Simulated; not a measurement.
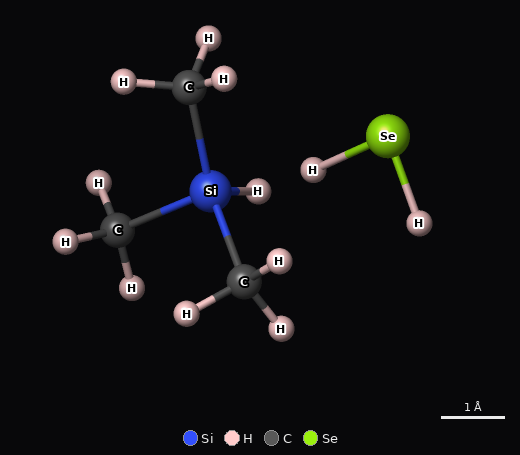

This is the input geometry for a relaxation of C$_{3}$H$_{12}$SeSi (started from a transition state, displaced along its imaginary mode). A ball-and-stick model, seen at a tilt.

These are results of RKS PBE0-D4/def2-TZVP, not measurements.

The input:
```yaml
crystal:
  periodic: [false, false, false]
  atoms:
    - {symbol: Si, position_ang: [0.151835, -0.085079, 0.127561]}
    - {symbol: H, position_ang: [-0.624839, -1.242153, 0.852754]}
    - {symbol: C, position_ang: [0.563097, 1.393897, 1.154603]}
    - {symbol: C, position_ang: [1.601355, -1.250672, 0.039036]}
    - {symbol: C, position_ang: [-0.423963, 0.150042, -1.673893]}
    - {symbol: H, position_ang: [-1.486424, -0.628464, 0.918668]}
    - {symbol: Se, position_ang: [-2.640584, 0.610788, 0.853506]}
    - {symbol: H, position_ang: [0.274274, 1.217707, 2.184472]}
    - {symbol: H, position_ang: [1.610538, 1.566812, 1.114397]}
    - {symbol: H, position_ang: [0.021317, 2.281274, 0.807373]}
    - {symbol: H, position_ang: [1.918434, -1.498162, 1.056194]}
    - {symbol: H, position_ang: [1.330812, -2.154584, -0.482877]}
    - {symbol: H, position_ang: [2.431381, -0.781475, -0.491401]}
    - {symbol: H, position_ang: [0.480064, 0.152174, -2.309197]}
    - {symbol: H, position_ang: [-0.962892, 1.088499, -1.831954]}
    - {symbol: H, position_ang: [-1.049834, -0.652347, -2.041124]}
    - {symbol: H, position_ang: [-3.194671, -0.168257, -0.278017]}
basis:
  gaussian: {orbitals: def2-TZVP}
hamiltonian: {xc: pbe0, dispersion: d4}
relax: {f_tol: 0.005, max_steps: 200}
```

Run as
```bash
dft run in.yaml --threads 5 --pin off --events-out ev --progress --plain --max-ram 66560MiB --backend cuda --devices 0, --max-vram 37GiB
```

### Where does the relaxation end?

The largest move after the best rigid fit is that of H6, 1.22 Å. Largest moves by element: H 1.22 Å, Se 0.99 Å, C 0.40 Å, Si 0.36 Å. Some distances before and after: Si1–Se7 2.968 → 4.252 Å, Si1–H6 1.899 → 3.150 Å, H6–Se7 1.695 → 1.469 Å, Si1–H2 1.571 → 1.499 Å. Among the angles between lasting bonds that change: H2–Si1–C4 86.9° → 108.0°, C3–Si1–C5 119.6° → 110.5°, H2–Si1–C3 116.3° → 108.4°. Among other motions, groups turn about Si1–C3 by about 40°, Si1–C5 by about 35°. The energy falls by 32.9 kcal/mol in 20 accepted moves (21 points after the start). The largest force component goes from 1.3 to 0.0036 eV/Å. The line search rejected the trial step at point 18 of the run, counted from 0. The run took about 90 s of wall time on a shared GPU.

Final geometry:

```xyz
17

Si    0.4060   -0.3465    0.1141
H    -0.6177   -1.1721    0.8329
C     0.6758    1.2332    1.0808
C     1.9882   -1.3438    0.0165
C    -0.2434    0.0372   -1.5989
H    -2.5947   -0.1357    1.0500
Se   -3.5660    0.9552    0.8963
H     1.0103    1.0241    2.0999
H     1.4358    1.8553    0.5997
H    -0.2464    1.8169    1.1379
H     2.3602   -1.5922    1.0136
H     1.8320   -2.2796   -0.5259
H     2.7699   -0.7820   -0.5026
H     0.4856    0.6221   -2.1669
H    -1.1671    0.6185   -1.5407
H    -0.4501   -0.8772   -2.1606
H    -4.0784    0.3664   -0.3459
```

After the run, drawn alike:

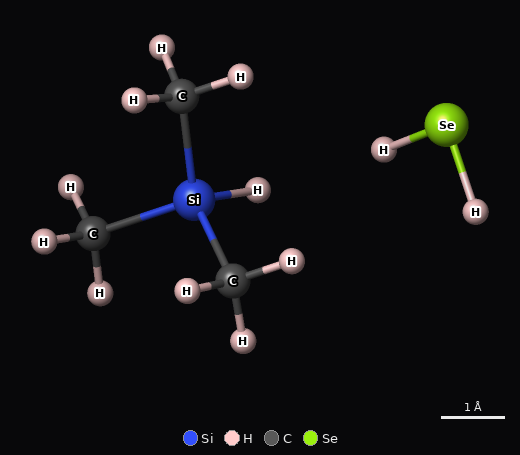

Hardware used: one NVIDIA H100 GPU, with 5 threads of AMD EPYC 7R13. The host and GPU were shared with other jobs. The program was a development build.
